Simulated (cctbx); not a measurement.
# Bonding in the diffraction of RbBr

RbBr in the cubic space group Pm3̄m, a = 4.195 Å. Static structure factors of the conventional cell, from a density by PBE in GPAW (a 450 eV cutoff and 5 × 5 × 5 k-points), are set against those of free spherical atoms at the same places. The geometry is the one relaxed with PBE.

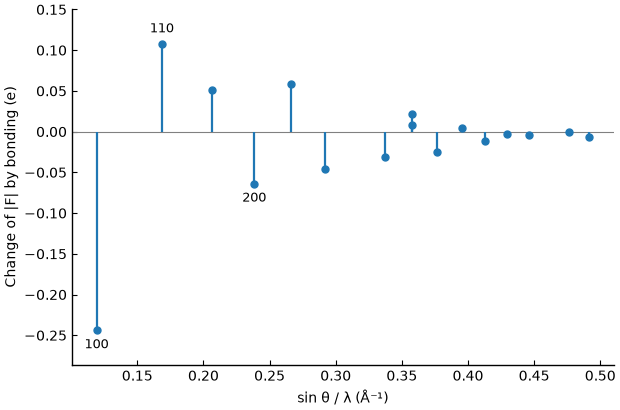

Among the reflections shown the largest change is on 100: |F| goes from 1.51 to 1.27 e, a change of −16.1 %. Past 0.34 Å⁻¹ no reflection shown changes by more than 0.04 e. Bonding rearranges the outer electrons, which are spread out and therefore scatter to small angles alone.

This is not the usual form of RbBr, which has the space group Fm3̄m.

Values given without a source come from calculations.

Wall times in the study that this comes from, which may hold more runs than are used here (RbBr), all on 1 thread of Intel Xeon at 2.80GHz (Skylake/Cascade Lake), shared host:

| program | run | level | atoms | k-mesh | cutoff | wall time |
| --- | --- | --- | --- | --- | --- | --- |
| GPAW | SCF and density | PBE | 2 | 5×5×5 | 450 eV | 17 s |
| cctbx | structure factors | – | – | – | – | 0.72 s |

Each time is that of one step. Some steps read the files of earlier runs, which need not all be listed here.
